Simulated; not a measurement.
# One crystal, many levels of theory: Al2Se3 (alpha (ferroelectric) quintuple layer), part 2 of 2

Wanted: a ladder of band gaps for Al2Se3 (alpha (ferroelectric) quintuple layer), from density functionals to G0W0.

Density functionals, hybrids and G0W0, plane waves, PAW. Known limits of the many-body steps: finite bands, screening cutoff and k mesh; no spin-orbit coupling in G0W0; screening cutoff under 40 eV in some runs; crude mesh.

So far. Step 5 (PBE0 on the 6×6×1 mesh): Over mesh and listed points the gap is 3.075 eV, from k = (0.100, 0.000, 0.000) to k = (0.500, 0.000, 0.000). The least direct gap found is 3.271 eV, at k = Γ. On the 6×6×1 mesh alone the same run gives 3.095 eV, so that mesh misses an edge of PBE0: 3.095 − 3.075 = +0.020 eV. PBE0 against HSE06: 3.075 − 2.399 = +0.676 eV, with the same mesh, files and cutoff, and both edges at the same k points. The program's warnings for this run: metallic iterate.

In doubt: masses and optical values from hybrid runs of this build are listed as unsure (step 7), which bears on the screening that GW takes from such a start.

### 7. G0W0@HSE06, 6×6×1 mesh, 245 empty bands, screening to 39 eV, PAW set soft_1 files

This step: G0W0 on HSE06, plane waves, PAW; PAW set soft_1.

Contents of input.yaml:

```yaml
crystal:
  lattice:
    - [3.7897032775, 0.0, 0.0]
    - [-1.8948516388, 3.2819793111, 0.0]
    - [0.0, 0.0, 35.7]
  atoms:
    - { symbol: Se, position: [0.0, 0.0, 0.587686756] }
    - { symbol: Al, position: [0.3333333333, 0.6666666667, 0.5559933346] }
    - { symbol: Se, position: [0.3333333333, 0.6666666667, 0.490792555] }
    - { symbol: Al, position: [0.6666666667, 0.3333333333, 0.4464901811] }
    - { symbol: Se, position: [0.0, 0.0, 0.412313244] }
  periodic: [true, true, false]
kpoints:
  mp_grid: { grid: [6, 6, 1] }
hamiltonian:
  xc: hse06
  pseudopotentials: { kind: paw, paw: { folder: soft_1 } }
scf:
  occupations: { method: fixed }
gw:
  n_empty_bands: 245
  ecut_chi: 39.0
  qp_bands: [v2, c2]
  qp_kpoints: band_edges
  screening: { model: contour_deformation }
```

On the command line:

```sh
dft run input.yaml --threads 4 --pin off --max-ram 17510MiB --backend cpu --events-out ev --progress --plain --runs-dir out
```

Numbers of over 12 decimals in the logs are rounded to 6 here.

Output:

```text
[...]
Crystal: 5 atoms, lattice volume = 444.027 Å³
Basis set: ecut = 420 eV, 8687 PW (Γ)
Bands: 33, of which v1, the nominal top of the filled ones, is band 27 counted from 1 (26 counted from 0)
Symmetry: 6 space group operations
[...]
k-points: 7 of 36 (time reversal used)
[...]
1    28     -2.7032    -7.7813    -3.1239   -11.6854  0.8133    -1.9149    -1.9231  root
     1    29     -1.8599    -7.2183    -3.1921   -11.1305  0.8090    -1.1322    -1.1397  root
[...]
6    26     -8.1954   -16.7682     2.0962   -14.5303  0.7766    -8.3374    -8.3370  root
     6    27     -6.5500   -16.8728     1.9697   -14.7680  0.7866    -6.6855    -6.6851  root
     6    28     -3.1922    -6.2116    -3.0817    -9.8910  0.8121    -2.5902    -2.5945  root
     6    29     -2.0627    -7.8199    -3.1851   -11.8164  0.8069    -1.2418    -1.2513  root
[key lines of the parts left out:]
Free energy (F): -17491.975813 eV
Fermi energy:    -6.195309 eV
```

It took 8.1 min on 4 threads of Arm Neoverse V1, shared host; peak memory 6.5 GiB; 31 min of CPU time.

Numbers from this step:

| Property | Result |
| --- | --- |
| bands summed | 272 |
| plane waves in the screening matrix | 211 |
| G0W0 gap over the corrected points | 3.111 eV |
| k of the valence top | 0, 0.1667, 0 |
| k of the conduction bottom | 0, -0.5, 0 |
| starting gap on the mesh | 2.417 eV |
| Z at the valence top | 0.7971 |
| Z at the conduction bottom | 0.8156 |
| least direct G0W0 gap over the corrected points | 3.453 eV |

Over 6 of 7 irreducible mesh points the G0W0 gap is 3.111 eV, from k = (0.000, 0.167, 0.000) to k = (0.000, -0.500, 0.000). The HSE06 gap of this run on the mesh is 2.417 eV. The two states that bound the G0W0 gap lie that far apart at the start, so the correction of the gap is 3.111 − 2.417 = +0.694 eV. G0W0@HSE06 against G0W0@PBE with 272 bands (a further run, in the table below): 3.111 − 2.800 = +0.311 eV, with the same mesh, files and cutoffs, and both edges at the same k points. The program's warnings for this run: metallic iterate.

### 8. Gap and time by level

Each gap is the least one over the points named; times are wall times on shared hosts, not benchmarks. A G0W0 time includes the run's own self-consistent start. Runs with listed points see these and the mesh alone, so an edge that moves elsewhere is missed. Rows marked * are further runs, not shown as steps, whose inputs differ from the G0W0 step on the same start in the columns given; solver thresholds can differ too. Symmetry makes (0.500, 0.000, 0.000) and (0.000, -0.500, 0.000) one point.

```
     level   mesh       files, cutoff  bands summed, screening                          points  gap (eV)            valence top       conduction bottom  least direct gap (eV)     time
       PBE  6×6×1  soft_1 PAW, 420 eV                        -                   mesh and path     1.690  (0.100, 0.000, 0.000)   (0.500, 0.000, 0.000)                  1.806    8.6 s
   PBE+SOC  9×9×1  soft_1 PAW, 420 eV                        -                   mesh and path     1.639                      Γ   (0.500, 0.000, 0.000)                  1.685     87 s
     HSE06  6×6×1  soft_1 PAW, 420 eV                        -          mesh and listed points     2.399  (0.100, 0.000, 0.000)   (0.500, 0.000, 0.000)                  2.610  2.6 min
      PBE0  6×6×1  soft_1 PAW, 420 eV                        -          mesh and listed points     3.075  (0.100, 0.000, 0.000)   (0.500, 0.000, 0.000)                  3.271  2.4 min
 G0W0@PBE*  6×6×1  soft_1 PAW, 420 eV             113, 19.5 eV  6 of 7 irreducible mesh points     2.797  (0.000, 0.167, 0.000)  (0.000, -0.500, 0.000)                  3.106     38 s
 G0W0@PBE*  6×6×1  soft_1 PAW, 420 eV               272, 39 eV  6 of 7 irreducible mesh points     2.800  (0.000, 0.167, 0.000)  (0.000, -0.500, 0.000)                  3.098    2 min
  G0W0@PBE  6×6×1  soft_1 PAW, 420 eV               555, 65 eV  6 of 7 irreducible mesh points     2.928  (0.000, 0.167, 0.000)  (0.000, -0.500, 0.000)                  3.226  9.8 min
 G0W0@PBE*  9×9×1  soft_1 PAW, 420 eV               272, 39 eV  all 12 irreducible mesh points     2.849  (0.000, 0.111, 0.000)   (0.000, 0.444, 0.000)                  3.123    7 min
 G0W0@PBE*  3×3×1  soft_1 PAW, 420 eV               272, 39 eV   all 3 irreducible mesh points     2.774                      Γ                       Γ                  2.774     32 s
G0W0@HSE06  6×6×1  soft_1 PAW, 420 eV               272, 39 eV  6 of 7 irreducible mesh points     3.111  (0.000, 0.167, 0.000)  (0.000, -0.500, 0.000)                  3.453  8.1 min
```

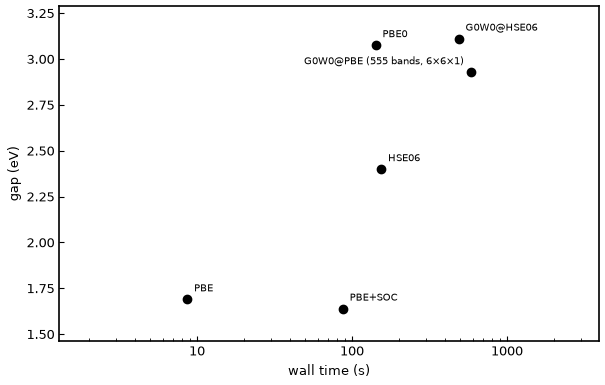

Gap against wall time for the runs shown as steps.

### 9. Summary of results

| Quantity | Value |
| --- | --- |
| PBE, over mesh and path | 1.690 eV |
| PBE+SOC, over mesh and path | 1.639 eV |
| HSE06, over mesh and listed points | 2.399 eV |
| PBE0, over mesh and listed points | 3.075 eV |
| G0W0@PBE (555 bands, 6×6×1), over 6 of 7 irreducible mesh points | 2.928 eV |
| G0W0@HSE06, over 6 of 7 irreducible mesh points | 3.111 eV |
| known limits | finite bands, screening cutoff and k mesh; no spin-orbit coupling in G0W0; screening cutoff under 40 eV in some runs; crude mesh |

In words: The rows run from 1.639 eV (PBE+SOC) to 3.111 eV (G0W0@HSE06). They differ in mesh, bands and screening cutoff of G0W0 and the points over which the gap was sought as well as in level, so only pairs that share these are like for like. HSE06 against PBE: 2.399 − 1.690 = +0.709 eV, with the same mesh, files and cutoff, and both edges at the same k points. PBE0 against HSE06: 3.075 − 2.399 = +0.676 eV, with the same mesh, files and cutoff, and both edges at the same k points. G0W0@HSE06 against G0W0@PBE with 272 bands: 3.111 − 2.800 = +0.311 eV, with the same mesh, files and cutoffs, and both edges at the same k points. G0W0@PBE (555 bands, 6×6×1) moves the gap of its own start on the mesh by 2.928 − 1.702 = +1.226 eV, between the same two levels. Over mesh and path, PBE puts the valence top at k = (0.100, 0.000, 0.000), where no G0W0 correction was computed. The G0W0 gap over the whole zone is therefore not known from this run; at its settings it can only be equal to or under the 2.928 eV found, and no correction is carried over from another point. For the start itself the gap is 1.690 eV over mesh and path and 1.702 eV on the mesh of the G0W0 run. G0W0@HSE06 moves the gap of its own start on the mesh by 3.111 − 2.417 = +0.694 eV, between the same two levels. Over mesh and listed points, HSE06 puts the valence top at k = (0.100, 0.000, 0.000), where no G0W0 correction was computed. The G0W0 gap over the whole zone is therefore not known from this run; at its settings it can only be equal to or under the 3.111 eV found, and no correction is carried over from another point. For the start itself the gap is 2.399 eV over mesh and listed points and 2.417 eV on the mesh of the G0W0 run. What spin-orbit coupling does to the G0W0 levels was not computed, so no sum with the G0W0 gap is formed. For G0W0@PBE: from 113 bands and 19.5 eV to 555 bands and 65 eV the gap moves by 2.928 − 2.797 = +0.131 eV (rung by rung 2.797, 2.800, 2.928 eV); bands and screening cutoff rise together, so their parts are not told apart. A line in one over the bands through the two highest rungs gives 2.928 + (2.928 − 2.800) × 272 / (555 − 272) = 3.051 eV, and through the pair below 2.800 + (2.800 − 2.797) × 113 / (272 − 113) = 2.802 eV. The two differ by 0.249 eV, not under the 0.030 eV asked, so the law does not hold well over these rungs and the limit is not known. The other G0W0 rows are shown at one basis each (272 bands), so their distance from the limit is not known here. With the 9×9×1 mesh in place of the 6×6×1 mesh and all else as in the G0W0@PBE row with 272 bands, the gap differs by 2.849 − 2.800 = +0.049 eV, and that of the start by 1.722 − 1.702 = +0.020 eV; an edge lies at another k point, so this need not be the shift of one pair of states. With the 3×3×1 mesh in place of the 6×6×1 mesh and all else as in the G0W0@PBE row with 272 bands, the gap differs by 2.774 − 2.800 = −0.026 eV, and that of the start by 1.794 − 1.702 = +0.092 eV; an edge lies at another k point, so this need not be the shift of one pair of states. For G0W0@HSE06: the program's warnings for this run: metallic iterate. The G0W0 runs are scalar-relativistic. G0W0 is shown with one set of atomic data (soft_1 PAW), so the error from the files is not known here. A screening cutoff under 40 eV is crude: G0W0@HSE06 with 272 bands at 39 eV, G0W0@PBE with 113 bands at 19.5 eV and G0W0@PBE with 272 bands at 39 eV. The 3×3×1 mesh is crude for this cell: the images of its supercell lie only 11 Å apart. Failed or unusable runs of this series, left out of the table: G0W0@PBE (6×6×1 mesh, soft_1 PAW files, 420 eV, 970 empty bands) reached its time limit after 25 min.

[Paths, hosts, dates, memory and timing lines, banners, echoed tables and standing remarks are left out of the program output.]

[Logs are printed without paths, hosts, clocks, repeated set-up lines and the standing remarks that a program may print on its own settings, such as how far it seeks lower states.]

[Runs of the session that timed out or met a known fault of the program may be left out.]

[Cells called generated may have been cut or substituted from an entry of the Crystallography Open Database or the Materials Project.]

[Hosts, paths, dates, database ids (printed as entryN), source tags and the programs' standing remarks are cut or masked in the printed files.]
